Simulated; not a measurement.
## Phonons of ZnAg in the L10 ordering

The plan: relax ZnAg in the L10 ordering, check its phonons, and, if the lattice is stable, compute its Eliashberg function and ρ(T).

Method: DFT PBE, scalar-relativistic, plane waves, PAW.

The structure was built from a prototype and need not be the compound's stable phase.

## (1) The starting structure

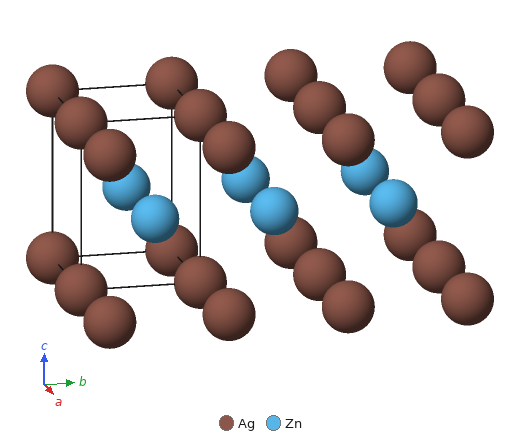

The starting structure, seen slightly off an axis (silver brown, zinc blue). 2×3×1 cells are drawn. Some periodic images of atoms are drawn too.

## (2) Relaxation

Lattice constant and positions set the bands and the force constants, so the cell is relaxed first.

File input.yaml:

```yaml
crystal:
  lattice:
    - [2.83519, 0.0, 0.0]
    - [0.0, 2.83519, 0.0]
    - [0.0, 0.0, 4.00961]
  atoms:
    - { symbol: Ag, position: [0.0, 0.0, 0.0] }
    - { symbol: Zn, position: [0.5, 0.5, 0.5] }
kpoints:
  mp_grid: { grid: [10, 10, 8] }
hamiltonian:
  xc: pbe
scf:
  occupations: { method: gaussian, width: 0.1 }
output:
  forces: true
  stress: true
  eigenvalues: true
relax:
  adjacent_minimum: "off"
  f_tol: 0.005
  max_steps: 80
  cell: { stress_tol: 0.05 }
```

Run with:

```sh
$ dft run input.yaml --threads 4 --pin off --max-ram 8192MiB --backend cpu --events-out ev --progress --plain --runs-dir out
```

Numbers of over 12 decimals in the logs are rounded to 6 here.

What it wrote:

```text
Engine: dft, aarch64-unknown-linux-gnu
Pseudopotentials: kind: paw
Pseudopotential: Ag, paw, valence charge 19, recommended cutoff 420 eV (normal), Ag.paw
Pseudopotential: Zn, paw, valence charge 12, recommended cutoff 420 eV (normal), Zn.paw
Functional definition: PBE
  parameter kappa = 0.804
  parameter beta = 0.066725
  exchange = pbe_x(kappa = kappa, mu = beta*pi^2/3)
  correlation = pbe_c(beta = beta)
Crystal: 2 atoms, lattice volume = 32.230 Å³
Basis set: ecut = 420 eV, 633 PW (Γ), exchange–correlation on 40×40×54 points (8 copies of the dense FFT grid, shifted against one another)
Bands: 20, of which v1, the nominal top of the filled ones, is band 16 counted from 1 (15 counted from 0)
Symmetry: 16 space group operations
Space group: P4/mmm (ITA 123), of the structure as read, at distance tolerance 3.2e-5 Å
k-points: 105 of 800
Non-local potential: Ag, projectors of the file, l = 0: 3, l = 1: 2, l = 2: 2, l = 3: 1
Non-local potential: Zn, projectors of the file, l = 0: 2, l = 1: 2, l = 2: 3, l = 3: 1
PAW form: soft (Blöchl's): semilocal exchange-correlation on the pseudo side does not see the compensation charge
PAW one-centre angular grid: Ag, 590 points (default); XC on 64 Gauss nodes
PAW one-centre angular grid: Zn, 590 points (default); XC on 64 Gauss nodes
Initial density: superposition of atomic densities (neutral atoms: chi_scale 0, normalization atom), corrected by the library's trained network
Initial wavefunctions: pseudopotential atomic-orbital guess
Functional: x = pbe(κ = 0.804, μ = 0.219515), c = pbe(β = 0.066725)
SCF iter   1: F=—  HF=-10909.643368 eV  |F-HF|=—  |Δ(HF+E_count)|=         —  Δρ=1.47e-3  dr2=4.68e-4  ethr=1.77e-3  ⟨swp⟩=5.1  Hψ=8689  notcnv=0
preconditioner: auto → none  [metal: Δε(μ)=0.067 eV  Ē_g=12.648 eV  σ=0.100 eV  W_gap=0.36  n_scr=6 (ndim 8)  ℏωp=31.4 eV  f_vac=0.000  D(μ)=0.80/eV (n_scr^D=2)  sad-step TF]
SCF iter   2: F=—  HF=-10909.644127 eV  |F-HF|=—  |Δ(HF+E_count)|=   7.59e-4  Δρ=7.80e-4  dr2=1.44e-4  ethr=1.51e-6  ⟨swp⟩=2.3  Hψ=4236  notcnv=0
SCF iter   3: F=—  HF=-10909.644165 eV  |F-HF|=—  |Δ(HF+E_count)|=   3.74e-5  Δρ=4.80e-4  dr2=1.02e-4  ethr=4.63e-7  ⟨swp⟩=2.1  Hψ=3122  notcnv=0
SCF iter   4: F=—  HF=-10909.644137 eV  |F-HF|=—  |Δ(HF+E_count)|=   2.74e-5  Δρ=1.31e-4  dr2=2.53e-6  ethr=3.28e-7  ⟨swp⟩=2.1  Hψ=3124  notcnv=0
SCF iter   5: F=—  HF=-10909.644134 eV  |F-HF|=—  |Δ(HF+E_count)|=   3.00e-6  Δρ=5.40e-5  dr2=7.02e-7  ethr=8.17e-9  ⟨swp⟩=2.0  Hψ=2916  notcnv=0
SCF iter   6: F=—  HF=-10909.644134 eV  |F-HF|=—  |Δ(HF+E_count)|=   3.71e-8  Δρ=1.66e-5  dr2=1.21e-7  ethr=2.26e-9  ⟨swp⟩=2.0  Hψ=3487  notcnv=0
SCF iter   7: F=-10909.644134 eV  HF=-10909.644134 eV  |F-HF|=1.43e-9  |Δ(HF+E_count)|=   3.39e-8  Δρ=4.50e-6  dr2=3.89e-9  ethr=3.23e-10  ⟨swp⟩=4.8  Hψ=6983  notcnv=0
SCF 1 converged in 7 iterations: F = -10909.644134 eV  dr2 = 3.89e-9
  greatest PAW one-centre occupation: 1.000 electrons in one spin orbital (limit 2), on the Ag atom at site 0 (counted from 0), in its partial waves of l = 0
relax step   1: F+E_penalty+E_count = -10909.64413419 eV  Δ(F+E_penalty+E_count) = +0.000e0 eV  max|allowed force component| = 2.081e-29 eV/Å  Δτ_max = 0.0000 Å  P = +0.928 GPa  Ω = 32.230 Å³  (7 SCF iters, dr2 threshold 1.00e-7 eV, accepted)
Crystal: 2 atoms, lattice volume = 32.643 Å³
Basis set: ecut = 420 eV, 641 PW (Γ), exchange–correlation on 40×40×54 points (8 copies of the dense FFT grid, shifted against one another)
Initial density: handed on by an earlier stage of this run
Initial wavefunctions: those handed on with the density
iter 1 solved again at ethr=1.90e-6 eV; its pass at ethr=3.10e-3 eV (dr2=5.89e-4 eV) is discarded
SCF iter   1: F=—  HF=-10909.649172 eV  |F-HF|=—  |Δ(HF+E_count)|=         —  Δρ=1.44e-3  dr2=7.44e-4  ethr=1.90e-6  ⟨swp⟩=2.1  Hψ=12854  notcnv=0
preconditioner: auto → Kerker (q_TF=auto, 2.705 Å⁻¹)  [metal: Δε(μ)=0.085 eV  Ē_g=12.562 eV  σ=0.100 eV  W_gap=0.44  n_scr=14 (ndim 8)  ℏωp=31.2 eV  f_vac=0.000  D(μ)=0.81/eV (n_scr^D=2)]
SCF iter   2: F=—  HF=-10909.649015 eV  |F-HF|=—  |Δ(HF+E_count)|=   1.57e-4  Δρ=6.58e-4  dr2=1.33e-4  ethr=1.90e-6  ⟨swp⟩=2.5  Hψ=3098  notcnv=0
SCF iter   3: F=—  HF=-10909.648996 eV  |F-HF|=—  |Δ(HF+E_count)|=   1.97e-5  Δρ=2.98e-4  dr2=2.33e-5  ethr=4.28e-7  ⟨swp⟩=1.2  Hψ=2204  notcnv=0
SCF iter   4: F=—  HF=-10909.648995 eV  |F-HF|=—  |Δ(HF+E_count)|=   2.25e-7  Δρ=1.84e-4  dr2=6.21e-6  ethr=7.50e-8  ⟨swp⟩=2.3  Hψ=3565  notcnv=0
SCF iter   5: F=—  HF=-10909.648992 eV  |F-HF|=—  |Δ(HF+E_count)|=   3.50e-6  Δρ=4.52e-5  dr2=3.76e-7  ethr=2.00e-8  ⟨swp⟩=2.0  Hψ=3142  notcnv=0
SCF iter   6: F=-10909.648992 eV  HF=-10909.648992 eV  |F-HF|=1.08e-8  |Δ(HF+E_count)|=   7.19e-8  Δρ=8.79e-6  dr2=2.29e-8  ethr=6.45e-10  ⟨swp⟩=5.0  Hψ=9298  notcnv=0
SCF 2 converged in 6 iterations: F = -10909.648992 eV  dr2 = 2.29e-8
relax step   2: F+E_penalty+E_count = -10909.64899199 eV  Δ(F+E_penalty+E_count) = -4.858e-3 eV  max|allowed force component| = 1.578e-30 eV/Å  Δτ_max = 0.0000 Å  P = -0.376 GPa  Ω = 32.643 Å³  energy of the carried Pulay correction = -2.304e-4 eV  (6 SCF iters, dr2 threshold 2.00e-7 eV, accepted)
Crystal: 2 atoms, lattice volume = 32.745 Å³
iter 1 solved again at ethr=1.34e-6 eV; its pass at ethr=3.10e-3 eV (dr2=4.16e-4 eV) is discarded
SCF iter   1: F=—  HF=-10909.655428 eV  |F-HF|=—  |Δ(HF+E_count)|=         —  Δρ=1.38e-3  dr2=3.71e-4  ethr=1.34e-6  ⟨swp⟩=2.4  Hψ=14309  notcnv=0
preconditioner: auto → Kerker (q_TF=auto, 2.704 Å⁻¹)  [metal: Δε(μ)=0.071 eV  Ē_g=12.513 eV  σ=0.100 eV  W_gap=0.38  n_scr=14 (ndim 8)  ℏωp=31.1 eV  f_vac=0.000  D(μ)=0.81/eV (n_scr^D=2)]
SCF iter   2: F=—  HF=-10909.655375 eV  |F-HF|=—  |Δ(HF+E_count)|=   5.25e-5  Δρ=8.31e-4  dr2=1.48e-4  ethr=1.20e-6  ⟨swp⟩=1.0  Hψ=2100  notcnv=0
SCF iter   3: F=—  HF=-10909.655353 eV  |F-HF|=—  |Δ(HF+E_count)|=   2.23e-5  Δρ=3.20e-4  dr2=1.81e-5  ethr=4.79e-7  ⟨swp⟩=2.2  Hψ=3580  notcnv=0
SCF iter   4: F=—  HF=-10909.655340 eV  |F-HF|=—  |Δ(HF+E_count)|=   1.29e-5  Δρ=1.06e-4  dr2=1.66e-6  ethr=5.83e-8  ⟨swp⟩=2.2  Hψ=3359  notcnv=0
SCF iter   5: F=—  HF=-10909.655341 eV  |F-HF|=—  |Δ(HF+E_count)|=   4.97e-7  Δρ=3.10e-5  dr2=2.15e-7  ethr=5.34e-9  ⟨swp⟩=2.3  Hψ=3517  notcnv=0
SCF iter   6: F=-10909.655341 eV  HF=-10909.655341 eV  |F-HF|=3.93e-10  |Δ(HF+E_count)|=   1.41e-8  Δρ=6.40e-6  dr2=9.31e-9  ethr=6.45e-10  ⟨swp⟩=5.5  Hψ=9415  notcnv=0
SCF 3 converged in 6 iterations: F = -10909.655341 eV  dr2 = 9.31e-9
relax step   3: F+E_penalty+E_count = -10909.65534069 eV  Δ(F+E_penalty+E_count) = -6.349e-3 eV  max|allowed force component| = 1.688e-28 eV/Å  Δτ_max = 0.0000 Å  P = -0.714 GPa  Ω = 32.745 Å³  energy of the carried Pulay correction = -2.958e-4 eV  (6 SCF iters, dr2 threshold 2.00e-7 eV, accepted)
[... from here on, the SCF cycles and remarks between the steps are left out ...]
relax step   4: F+E_penalty+E_count = -10909.67763905 eV  Δ(F+E_penalty+E_count) = -2.230e-2 eV  max|allowed force component| = 1.535e-28 eV/Å  Δτ_max = 0.0000 Å  P = +0.038 GPa  Ω = 32.429 Å³  energy of the carried Pulay correction = -1.473e-4 eV  (6 SCF iters, dr2 threshold 2.00e-7 eV, accepted)
relax step   5: F+E_penalty+E_count = -10909.67789691 eV  Δ(F+E_penalty+E_count) = -2.579e-4 eV  max|allowed force component| = 1.676e-30 eV/Å  Δτ_max = 0.0000 Å  P = +0.412 GPa  Ω = 32.217 Å³  energy of the carried Pulay correction = -5.450e-5 eV  (6 SCF iters, dr2 threshold 2.00e-7 eV, accepted)
relax step   6: F+E_penalty+E_count = -10909.67813319 eV  Δ(F+E_penalty+E_count) = -2.363e-4 eV  max|allowed force component| = 1.775e-30 eV/Å  Δτ_max = 0.0000 Å  P = -0.148 GPa  Ω = 32.406 Å³  energy of the carried Pulay correction = -1.598e-4 eV  (5 SCF iters, dr2 threshold 2.00e-7 eV, accepted)
relax step   7: F+E_penalty+E_count = -10909.67797325 eV  Δ(F+E_penalty+E_count) = +1.599e-4 eV  max|allowed force component| = 1.578e-30 eV/Å  Δτ_max = 0.0000 Å  P = -0.027 GPa  Ω = 32.353 Å³  energy of the carried Pulay correction = -1.340e-4 eV  (5 SCF iters, dr2 threshold 1.42e-7 eV, rejected (line search))
relax step   8: F+E_penalty+E_count = -10909.67821876 eV  Δ(F+E_penalty+E_count) = -8.557e-5 eV  max|allowed force component| = 1.814e-29 eV/Å  Δτ_max = 0.0000 Å  P = +0.016 GPa  Ω = 32.346 Å³  energy of the carried Pulay correction = -1.276e-4 eV  (8 SCF iters, accepted)
relax step   9: F+E_penalty+E_count = -10909.67908807 eV  Δ(F+E_penalty+E_count) = -8.693e-4 eV  max|allowed force component| = 1.657e-29 eV/Å  Δτ_max = 0.0000 Å  P = +0.047 GPa  Ω = 32.346 Å³  stress off target by 9.85e-2 GPa  SCF on the basis re-selected at this cell (its energy is not comparable with the rows above)  (7 SCF iters)
relax step  10: F+E_penalty+E_count = -10909.67911172 eV  Δ(F+E_penalty+E_count) = -2.365e-5 eV  max|allowed force component| = 1.533e-28 eV/Å  Δτ_max = 0.0000 Å  P = +0.004 GPa  Ω = 32.359 Å³  energy of the carried Pulay correction = -7.473e-6 eV  (4 SCF iters, dr2 threshold 2.42e-8 eV, accepted)
iter 1 solved again at ethr=2.16e-8 eV; its pass at ethr=3.10e-3 eV (dr2=6.70e-6 eV) is discarded
SCF iter   1: F=—  HF=-10909.679119 eV  |F-HF|=—  |Δ(HF+E_count)|=         —  Δρ=6.41e-6  dr2=7.38e-9  ethr=2.16e-8  ⟨swp⟩=3.1  Hψ=14937  notcnv=0
SCF iter   2: F=—  HF=-10909.679117 eV  |F-HF|=—  |Δ(HF+E_count)|=   1.94e-6  Δρ=3.87e-6  dr2=3.22e-9  ethr=2.38e-11  ⟨swp⟩=2.0  Hψ=3577  notcnv=0
SCF iter   3: F=—  HF=-10909.679117 eV  |F-HF|=—  |Δ(HF+E_count)|=   1.19e-9  Δρ=1.42e-6  dr2=1.95e-10  ethr=1.04e-11  ⟨swp⟩=2.0  Hψ=3274  notcnv=0
SCF iter   4: F=—  HF=-10909.679117 eV  |F-HF|=—  |Δ(HF+E_count)|=  5.20e-10  Δρ=5.75e-7  dr2=8.29e-11  ethr=1.00e-12  ⟨swp⟩=2.0  Hψ=3043  notcnv=0
SCF iter   5: F=-10909.679117 eV  HF=-10909.679117 eV  |F-HF|=1.82e-12  |Δ(HF+E_count)|=  3.64e-12  Δρ=8.97e-8  dr2=1.68e-12  ethr=1.00e-12  ⟨swp⟩=4.0  Hψ=9440  notcnv=0
SCF 11 converged in 5 iterations: F = -10909.679117 eV  dr2 = 1.68e-12
relax step  11: F+E_penalty+E_count = -10909.67911681 eV  Δ(F+E_penalty+E_count) = -5.095e-6 eV  max|allowed force component| = 1.507e-28 eV/Å  Δτ_max = 0.0000 Å  P = +0.004 GPa  Ω = 32.359 Å³  stress off target by 1.35e-2 GPa  SCF on the basis re-selected at this cell (its energy is not comparable with the rows above)  (5 SCF iters)
basis re-selected at this cell: Δ(F+E_penalty+E_count) = -5.095e-6 eV, ΔP = -0.000 GPa vs the last step (what re-selecting the basis moved, of the pressure what is left beyond the Pulay correction that the steps carried, after the strain that the cell walked since its last selection, with what the two solves' SCF thresholds leave and, on support functions, any second-order correction that the steps lacked; it is no m [...]
SCF converged after 5 iterations
Free energy (F): -10909.679117 eV
Harris-Foulkes:  -10909.679117 eV  (|F-HF|=1.82e-12)
Internal energy: -10909.675693 eV  (E = F + TS)
E sigma→0 (E₀):  -10909.677405 eV
Entropy (-TS):   -0.003424 eV (-1.712 meV/atom)
Fermi energy:    14.494713 eV
--- Per-component energies (eV) ---
  E_band       = -206.832977
  E_kinetic    = 657.512882
  E_local      = -3831.067309  (includes V_loc(G=0)·N_el)
  E_nonlocal   = 691.267568
  E_hartree    = 1683.730868
  E_xc         = -322.406916
  E_vxc        = -287.342319  (∫ρ·V_xc dr)
  E_paw        = -5727.598193  (= ΣΔE_a)
  E_vpaw       = -804.665501  (= ΣTr[D̂ρ^β])
  E_aug_tail   = -0.000063  (compensation charges beyond the density's cutoff)
  E_ewald      = -4061.114531
  E_smearing   = -0.003424  (= −TS)
  E_closure    = -0.000000  (closes the sum)
  Σ components = -10909.679117   (vs F -10909.679117, Δ=0.00e0)
--- Forces (eV/Å), atoms counted from 1 ---
  atom   1  Ag    -0.00000000    -0.00000000     0.00000000
  atom   2  Zn     0.00000000     0.00000000     0.00000000
  max |Σ_I F_I| component: 2.29e-28 eV/Å
--- Stress (GPa, compression-positive) ---
       -0.000525      -0.000000      -0.000000
       -0.000000      -0.000525      -0.000000
       -0.000000      -0.000000       0.013529
  P = ⅓ Tr σ = 0.0042 GPa (0.042 kbar)
--- Band table (eV; the first three rows and the last of 105) ---
  k-point 0: bands = [... 12 lower, 10.2015, 10.2015, 10.3519, 17.4057, 21.1092, 21.1092, 22.3311, 26.3453]
  k-point 1: bands = [... 12 lower, 10.1226, 10.1226, 10.3415, 16.0016, 21.4467, 21.4467, 24.0781, 26.2763]
  k-point 2: bands = [... 12 lower, 9.9375, 9.9375, 10.3162, 13.7577, 22.4028, 22.4028, 26.1020, 26.6503]
  k-point 104: bands = [... 12 lower, 10.4118, 10.8298, 16.1962, 18.4905, 18.4905, 18.6934, 18.6934, 18.8776]
--- Relaxed structure (9 steps of the walk, 8 accepted, 2 SCFs on fresh bases) ---
  F+E_penalty+E_count = -10909.67911681 eV   max|allowed force component| = 1.507e-28 eV/Å   (the final SCF, on the basis selected at the relaxed cell)
  cell:  # Å, volume = 32.3592 Å³
    - [3.048198, 0, 0.0]
    - [0, 3.048198, 0.0]
    - [0.0, 0.0, 3.482663]
  atoms:
    - { symbol: Ag, position: [0, 0, 0.0] }
    - { symbol: Zn, position: [0.5, 0.5, 0.500000] }
```

Run time: 14 s. Hardware: 4 threads of Arm Neoverse V1, shared host; peak memory 0.39 GiB.

Step by step:

```csv
step,energy less that of the first step (eV),largest force component (eV/Å),pressure (GPa),volume (Å³)
1,0.0000,0.0000,0.93,32.23
2,-0.0049,0.0000,-0.38,32.64
3,-0.0112,0.0000,-0.71,32.74
4,-0.0335,0.0000,0.04,32.43
5,-0.0338,0.0000,0.41,32.22
6,-0.0340,0.0000,-0.15,32.41
7,-0.0338,0.0000,-0.03,32.35
8,-0.0341,0.0000,0.02,32.35
9*,-0.0350,0.0000,0.05,32.35
10,-0.0350,0.0000,0.00,32.36
11*,-0.0350,0.0000,0.00,32.36
```

Relaxation steps marked * repeat the geometry before them on a plane-wave basis chosen anew for their cell, so energy and pressure can jump there. Relaxation step 7 was tried and not accepted.

Forces are held to the 16 operations that the run works with; a distortion that breaks them can't arise in this run.

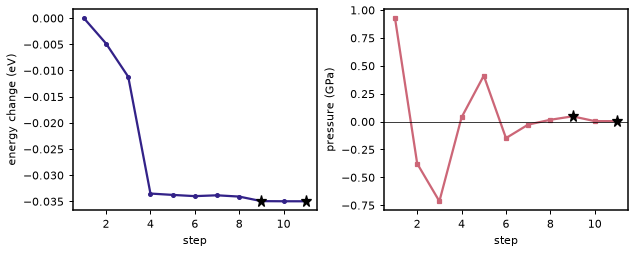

Energy and pressure along the relaxation. Stars mark steps on a basis chosen anew.

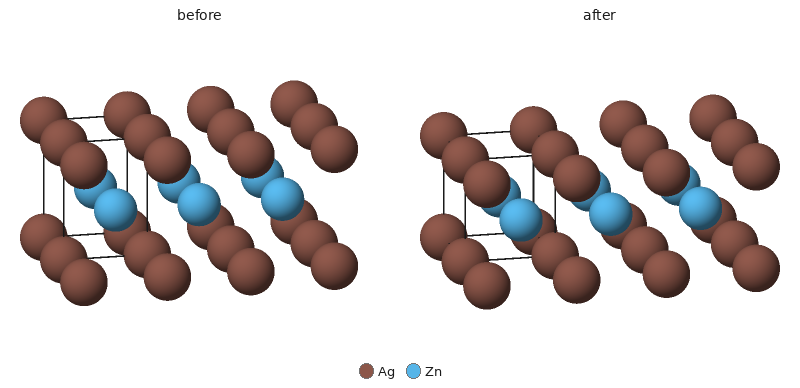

Before and after, at one scale.

```csv
cell as run,before,after,change
a (Å),2.835,3.048,+7.5 %
b (Å),2.835,3.048,+7.5 %
c (Å),4.010,3.483,-13.1 %
volume (Å³/atom),16.12,16.18,+0.4 %
```

Final coordinates:

```xyz
2
Lattice="3.0482 0.0000 0.0000 0.0000 3.0482 0.0000 0.0000 0.0000 3.4827" Properties=species:S:1:pos:R:3 pbc="T T T"
Ag    0.0000    0.0000    0.0000
Zn    1.5241    1.5241    1.7413
```

Numbers from this step:

* pressure: 0.004160 GPa
* volume per atom: 16.18 Å³
* metallic on mesh: yes
* gap on the k-mesh: 0 eV

The largest force is now zero by symmetry and the largest stress component 0.014 GPa.

## (3) Relaxing tightly for phonons

No force is left; the cell is relaxed once more with another smearing and tight thresholds.

input.yaml, the sections that differ from step 2:

```yaml
crystal:
  lattice:
    - [3.0481978602, 0.0, 0.0]
    - [0.0, 3.0481978602, 0.0]
    - [0.0, 0.0, 3.4826631299]
  atoms:
    - { symbol: Ag, position: [0.0, 0.0, 0.0] }
    - { symbol: Zn, position: [0.5, 0.5, 0.5] }
scf:
  occupations: { method: methfessel_paxton, width: 0.2 }
relax:
  adjacent_minimum: "off"
  f_tol: 0.001
  max_steps: 60
  cell: { stress_tol: 0.01 }
# kpoints, hamiltonian, output: as in step 2
```

What it wrote:

```text
[the first part of the log is left out]
  E_hartree    = 1683.831297
  E_xc         = -322.406540
  E_vxc        = -287.341894  (∫ρ·V_xc dr)
  E_paw        = -5727.601168  (= ΣΔE_a)
  E_vpaw       = -804.671556  (= ΣTr[D̂ρ^β])
  E_aug_tail   = -0.000063  (compensation charges beyond the density's cutoff)
  E_ewald      = -4060.989479
  E_smearing   = -0.000895  (= −TS)
  E_closure    = -0.000000  (closes the sum)
  Σ components = -10909.677872   (vs F -10909.677872, Δ=0.00e0)
[...]
--- Stress (GPa, compression-positive) ---
       -0.004770       0.000000       0.000000
        0.000000      -0.004770       0.000000
        0.000000       0.000000      -0.005039
  P = ⅓ Tr σ = -0.0049 GPa (-0.049 kbar)
--- Band table (eV; the first three rows and the last of 105) ---
[...]
--- Relaxed structure (3 steps of the walk, 3 accepted, 1 SCFs on fresh bases) ---
[...]
cell:  # Å, volume = 32.3611 Å³
    - [3.046809, 0, 0.0]
    - [0, 3.046809, 0.0]
    - [0.0, 0.0, 3.486042]
  atoms:
    - { symbol: Ag, position: [0, 0, 0.0] }
    - { symbol: Zn, position: [0.500000, 0.500000, 0.5] }
```

Run time: 4.7 s. Hardware: 4 threads; peak memory 0.39 GiB.

Little changed from the start: no atom moved by 0.005 Å and no cell edge by 0.1 %.

This step gave:

* pressure: -0.004860 GPa

The largest force is now zero by symmetry and the largest stress component 0.0050 GPa, small enough for phonons.

[end of part 1 of 2]

[Logs are printed without paths, hosts, clocks, repeated set-up lines and the standing remarks that a program may print on its own settings, such as how far it seeks lower states.]

[Hosts, paths, dates, database ids (printed as entryN), source tags and the programs' standing remarks are cut or masked in the printed files.]
